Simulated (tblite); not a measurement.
**triplet C5H6 at 3 levels**

Aim: a comparison of 3 runs (GFN2-xTB, GFN1-xTB, IPEA1-xTB) of triplet C5H6. Input form: a Python script.

Program for the calculation: tblite 0.8.0.

10 further runs of the same task are left out: 10 set aside as unsound or not needed.

## (1) The system as given

C5H6 has 11 atoms, charge 0, and is taken as a triplet. SMILES of the parent species: `C#C/C=C/C`. The coordinates come from a PBE0-D4/def2-TZVP relaxation. That shape belongs to the parent species and isn't relaxed for this state.

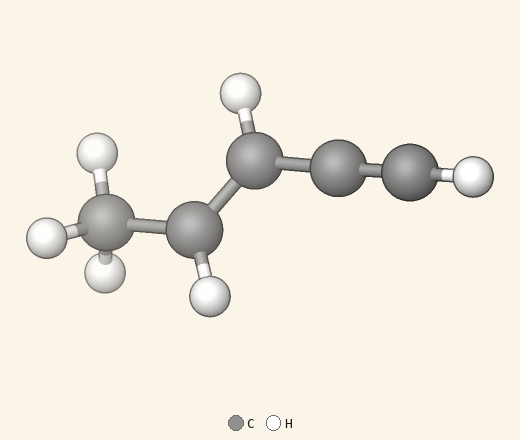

The structure, seen from a chosen angle (carbon grey, hydrogen white).

## (2) Energy and gradient at GFN2-xTB (run 1)

File xtb_job.py:

```python
"""GFN2-xTB energy and gradient"""
import json
import numpy as np
from tblite.interface import Calculator
from tblite.interface import symbols_to_numbers

geometry = """
C     -1.430580     1.967920     1.820770
C     -0.880380     1.050040     1.269840
C     -0.237650    -0.051550     0.653260
C      0.244930    -0.035310    -0.591380
C      0.919890    -1.185510    -1.244790
H     -1.915870     2.784250     2.300450
H     -0.144620    -0.954560     1.253180
H      0.141670     0.876790    -1.173860
H      1.937350    -0.919480    -1.549220
H      0.391050    -1.481870    -2.156470
H      0.974220    -2.050710    -0.581790
"""
lines = [l.split() for l in geometry.strip().splitlines()]
symbols = [l[0] for l in lines]
numbers = np.array(symbols_to_numbers(symbols))
positions = np.array([l[1:4] for l in lines], float) / 0.5291772

tb = Calculator("GFN2-xTB", numbers, positions, charge=0, uhf=2)
tb.set("accuracy", 0.1)
sp = tb.singlepoint()

print(f"Energy: {sp.get('energy') * 627.5095:.8f} kcal/mol")
eps = np.atleast_2d(sp.get("orbital-energies")) * 27.211386
occ = np.atleast_2d(sp.get("orbital-occupations"))
filled = occ.sum(axis=0) if eps.shape[0] == 1 else occ[0]
homo = np.nonzero(filled > 0.5)[0].max()
print(f"HOMO {eps[0, homo]:.4f} eV")
if homo + 1 < eps.shape[1]:
    print(f"LUMO {eps[0, homo + 1]:.4f} eV, gap {eps[0, homo + 1] - eps[0, homo]:.4f} eV")
mu = sp.get("dipole") * 2.541746
print(f"dipole: {np.linalg.norm(mu):.4f} D, components " + " ".join(f"{c:.4f}" for c in mu))
q = sp.get("charges")
g = sp.get("gradient")
print("atom     charge      dE/dx        dE/dy        dE/dz   (Eh/bohr)")
for i, s in enumerate(symbols):
    print(f"{s:<2}{i + 1:<3} {q[i]:9.4f} {g[i, 0]:12.7f} {g[i, 1]:12.7f} {g[i, 2]:12.7f}")
print(f"gradient norm {np.linalg.norm(g):.6f} Eh/bohr")
out = {k: np.asarray(sp.get(k)).tolist() for k in ("energy", "gradient", "charges", "dipole", "orbital-energies", "orbital-occupations")}
out.update(symbols=symbols, positions=(positions * 0.529177210903).tolist())
json.dump(out, open("results.json", "w"))
```

Command:

```console
$ python xtb_job.py
```

Log:

```text
------------------------------------------------------------
  cycle        total energy    energy error   density error
------------------------------------------------------------
      1     -13.50117473946  -1.3808145E+01   1.9774727E-01
      2     -13.50455804199  -3.3833025E-03   1.1739925E-01
      3     -13.42476314454   7.9794897E-02   7.5015152E-02
      4     -13.50743660215  -8.2673458E-02   1.2632206E-02
      5     -13.50898545929  -1.5488571E-03   3.1202305E-03
      6     -13.50902065970  -3.5200408E-05   1.5897791E-03
      7     -13.50903475383  -1.4094130E-05   9.4136064E-04
      8     -13.50903717521  -2.4213851E-06   1.0509681E-04
      9     -13.50903721386  -3.8648221E-08   4.1445144E-05
     10     -13.50903721838  -4.5227715E-09   1.3116048E-05
     11     -13.50903721967  -1.2843664E-09   5.0727275E-06
     12     -13.50903721979  -1.1927881E-10   6.0393452E-07
------------------------------------------------------------

 total:                                   0.003 sec
Energy: -8477.04919127 kcal/mol
HOMO -6.1356 eV
LUMO -4.1628 eV, gap 1.9728 eV
dipole: 0.8057 D, components 0.3779 -0.5446 -0.4580
atom     charge      dE/dx        dE/dy        dE/dz   (Eh/bohr)
C 1     -0.0956    0.0388358   -0.0651975   -0.0385111
C 2     -0.0157   -0.0604605    0.1044289    0.0572425
C 3     -0.0229    0.0717196   -0.0381684   -0.1473562
C 4     -0.0498   -0.0477495   -0.0049282    0.1262324
C 5     -0.0972    0.0030198   -0.0026226   -0.0052628
H 6      0.0723   -0.0049344    0.0080929    0.0050706
H 7      0.0386    0.0016352   -0.0034602   -0.0009580
H 8      0.0221   -0.0016116    0.0036144    0.0007574
H 9      0.0531   -0.0005100    0.0001420    0.0013124
H 10     0.0531   -0.0005994    0.0001104    0.0012775
H 11     0.0419    0.0006550   -0.0020116    0.0001954
gradient norm 0.268016 Eh/bohr
```

Wall time 0.14 s (1 thread of Arm Neoverse V1, shared host).

## (3) Energy and gradient at GFN1-xTB (run 2)

File geom.xyz:

```xyz
11

C     -1.430580     1.967920     1.820770
C     -0.880380     1.050040     1.269840
C     -0.237650    -0.051550     0.653260
C      0.244930    -0.035310    -0.591380
C      0.919890    -1.185510    -1.244790
H     -1.915870     2.784250     2.300450
H     -0.144620    -0.954560     1.253180
H      0.141670     0.876790    -1.173860
H      1.937350    -0.919480    -1.549220
H      0.391050    -1.481870    -2.156470
H      0.974220    -2.050710    -0.581790
```

File calc.py:

```python
import json
import numpy as np
from tblite.interface import Calculator
from tblite.interface import symbols_to_numbers

symbols = list(map(str, np.loadtxt("geom.xyz", skiprows=2, usecols=0, dtype=str, ndmin=1)))
numbers = np.array(symbols_to_numbers(symbols))
positions = np.loadtxt("geom.xyz", skiprows=2, usecols=(1, 2, 3), ndmin=2) / 0.529177210903

tb = Calculator("GFN1-xTB", numbers, positions, charge=0, uhf=2)
tb.set("accuracy", 0.1)
wfn = tb.singlepoint()

print(f"E(total): {wfn.get('energy') * 627.5095:.8f} kcal/mol")
eps = np.atleast_2d(wfn.get("orbital-energies")) * 27.211386
occ = np.atleast_2d(wfn.get("orbital-occupations"))
filled = occ.sum(axis=0) if eps.shape[0] == 1 else occ[0]
homo = np.nonzero(filled > 0.5)[0].max()
print(f"HOMO {eps[0, homo]:.4f} eV")
if homo + 1 < eps.shape[1]:
    print(f"LUMO {eps[0, homo + 1]:.4f} eV, gap {eps[0, homo + 1] - eps[0, homo]:.4f} eV")
mu = wfn.get("dipole") * 2.541746
print(f"Dipole moment: {np.linalg.norm(mu):.4f} D, components " + " ".join(f"{c:.4f}" for c in mu))
q = wfn.get("charges")
g = wfn.get("gradient")
print("atom     charge      dE/dx        dE/dy        dE/dz   (Eh/bohr)")
for i, s in enumerate(symbols):
    print(f"{s:<2}{i + 1:<3} {q[i]:9.4f} {g[i, 0]:12.7f} {g[i, 1]:12.7f} {g[i, 2]:12.7f}")
print(f"gradient norm {np.linalg.norm(g):.6f} Eh/bohr")
out = {k: np.asarray(wfn.get(k)).tolist() for k in ("energy", "gradient", "charges", "dipole", "orbital-energies", "orbital-occupations")}
out.update(symbols=symbols, positions=(positions * 0.529177210903).tolist())
json.dump(out, open("results.json", "w"))
```

Command:

```console
$ python calc.py
```

Log:

```text
------------------------------------------------------------
  cycle        total energy    energy error   density error
------------------------------------------------------------
      1     -13.55464994099  -1.3849154E+01   6.5193958E-01
      2     -13.55527462600  -6.2468500E-04   3.9152683E-01
      3     -13.53462912803   2.0645498E-02   8.3274749E-02
      4     -13.55694462570  -2.2315498E-02   2.8885009E-03
      5     -13.55695017898  -5.5532783E-06   9.8028975E-04
      6     -13.55695207925  -1.9002741E-06   3.2037632E-04
      7     -13.55695212374  -4.4489560E-08   5.5702502E-05
      8     -13.55695212795  -4.2056296E-09   1.3627217E-05
      9     -13.55695212819  -2.4121682E-10   6.4608276E-06
     10     -13.55695212824  -5.5200289E-11   1.1167871E-06
------------------------------------------------------------

 total:                                   0.004 sec
E(total): -8507.11625152 kcal/mol
HOMO -7.2154 eV
LUMO -5.2155 eV, gap 1.9998 eV
Dipole moment: 0.8166 D, components 0.3834 -0.5477 -0.4689
atom     charge      dE/dx        dE/dy        dE/dz   (Eh/bohr)
C 1     -0.0867    0.0376988   -0.0634747   -0.0372105
C 2     -0.0103   -0.0593551    0.1017778    0.0568830
C 3     -0.0206    0.0720867   -0.0344748   -0.1517157
C 4     -0.0558   -0.0481136   -0.0079022    0.1299163
C 5     -0.0700    0.0012575    0.0000493   -0.0032521
H 6      0.0612   -0.0021834    0.0035763    0.0022482
H 7      0.0339    0.0010334   -0.0008533   -0.0018408
H 8      0.0264   -0.0015245    0.0014737    0.0025199
H 9      0.0447   -0.0012115   -0.0001732    0.0011197
H 10     0.0447    0.0000859    0.0003000    0.0016297
H 11     0.0326    0.0002258   -0.0002990   -0.0002976
gradient norm 0.269568 Eh/bohr
```

It took 0.16 s on 1 thread of Arm Neoverse V1, shared host.

## (4) Energy and forces at IPEA1-xTB (run 3)

File script.py:

```python
"""IPEA1-xTB energy and gradient"""
import json
import numpy as np
from tblite.interface import Calculator
from tblite.interface import symbols_to_numbers

geometry = """
C     -1.430580     1.967920     1.820770
C     -0.880380     1.050040     1.269840
C     -0.237650    -0.051550     0.653260
C      0.244930    -0.035310    -0.591380
C      0.919890    -1.185510    -1.244790
H     -1.915870     2.784250     2.300450
H     -0.144620    -0.954560     1.253180
H      0.141670     0.876790    -1.173860
H      1.937350    -0.919480    -1.549220
H      0.391050    -1.481870    -2.156470
H      0.974220    -2.050710    -0.581790
"""
lines = [l.split() for l in geometry.strip().splitlines()]
symbols = [l[0] for l in lines]
numbers = np.array(symbols_to_numbers(symbols))
positions = np.array([l[1:4] for l in lines], float) / 0.52917721

calc = Calculator("IPEA1-xTB", numbers, positions, charge=0, uhf=2)
calc.set("verbosity", 0)
calc.set("accuracy", 0.1)
calc.add("spin-polarization", 1.0)
sp = calc.singlepoint()

print(f"E(total): {sp.get('energy') * 627.5095:.8f} kcal/mol")
eps = np.atleast_2d(sp.get("orbital-energies")) * 27.211386
occ = np.atleast_2d(sp.get("orbital-occupations"))
filled = occ.sum(axis=0) if eps.shape[0] == 1 else occ[0]
homo = np.nonzero(filled > 0.5)[0].max()
print("  MO   occupation   energy/eV")
for i in range(max(0, homo - 4), min(eps.shape[1], homo + 5)):
    print(f"{i + 1:4d} {filled[i]:10.4f} {eps[0, i]:12.4f}")
mu = sp.get("dipole") * 2.541746
print(f"dipole: {np.linalg.norm(mu):.4f} D, components " + " ".join(f"{c:.4f}" for c in mu))
q = sp.get("charges")
g = sp.get("gradient")
print("atom     charge      dE/dx        dE/dy        dE/dz   (Eh/bohr)")
for i, s in enumerate(symbols):
    print(f"{s:<2}{i + 1:<3} {q[i]:9.4f} {g[i, 0]:12.7f} {g[i, 1]:12.7f} {g[i, 2]:12.7f}")
print(f"gradient norm {np.linalg.norm(g):.6f} Eh/bohr")
out = {k: np.asarray(sp.get(k)).tolist() for k in ("energy", "gradient", "charges", "dipole", "orbital-energies", "orbital-occupations")}
out.update(symbols=symbols, positions=(positions * 0.529177210903).tolist())
json.dump(out, open("results.json", "w"))
```

Command:

```console
$ python script.py
```

Log:

```text
E(total): -9488.55048367 kcal/mol
  MO   occupation   energy/eV
  10     1.0000     -13.4727
  11     1.0000     -13.4688
  12     1.0000     -12.2438
  13     1.0000     -11.3016
  14     0.9992      -6.2997
  15     0.0008      -5.9311
  16     0.0000      -5.1883
  17     0.0000      -3.6958
  18     0.0000      -1.8640
dipole: 0.5735 D, components 0.2695 -0.3805 -0.3339
atom     charge      dE/dx        dE/dy        dE/dz   (Eh/bohr)
C 1     -0.0722    0.0412346   -0.0693962   -0.0407256
C 2     -0.0319   -0.0684781    0.1185152    0.0646106
C 3     -0.0258    0.0919941   -0.0482696   -0.1896629
C 4     -0.0493   -0.0607580   -0.0061863    0.1605592
C 5     -0.0594    0.0037578   -0.0047616   -0.0051632
H 6      0.0720   -0.0046215    0.0076621    0.0046709
H 7      0.0415    0.0013900   -0.0024987   -0.0012209
H 8      0.0329   -0.0021149    0.0028342    0.0027585
H 9      0.0330   -0.0027002    0.0004025    0.0016436
H 10     0.0329    0.0002647    0.0014832    0.0028078
H 11     0.0264    0.0000315    0.0002153   -0.0002779
gradient norm 0.327984 Eh/bohr
```

Wall time 0.16 s (1 thread of Arm Neoverse V1, shared host).

## (5) All runs side by side

| run | level | spin polarization | energy (Eh) | dipole moment (D) | HOMO energy (eV) | LUMO energy (eV) | wall time |
| --- | --- | --- | --- | --- | --- | --- | --- |
| 1 | GFN2-xTB | – | -13.509037 | 0.81 | -6.14 | -4.16 | 0.14 s |
| 2 | GFN1-xTB | – | -13.556952 | 0.82 | -7.22 | -5.22 | 0.16 s |
| 3 | IPEA1-xTB | 1 | -15.120967 | 0.57 | -6.30 | -5.93 | 0.16 s |

## (6) Results

| quantity | value |
| --- | --- |
| run 3: total energy | -15.12097 Eh |
| run 3: dipole moment | 0.57 D |
| run 3: HOMO energy (as the program lists it) | -6.30 eV |
| run 3: LUMO energy (as the program lists it) | -5.93 eV |
| run 3: largest force on an atom | 11.120 eV/Å |

**Reading.** The dipole moment (its size) runs from 0.57 D (IPEA1-xTB) to 0.82 D (GFN1-xTB). Force-field and semi-empirical energies have zeros of their own, so their totals don't compare. All runs together took 0.46 s, the longest 0.16 s.
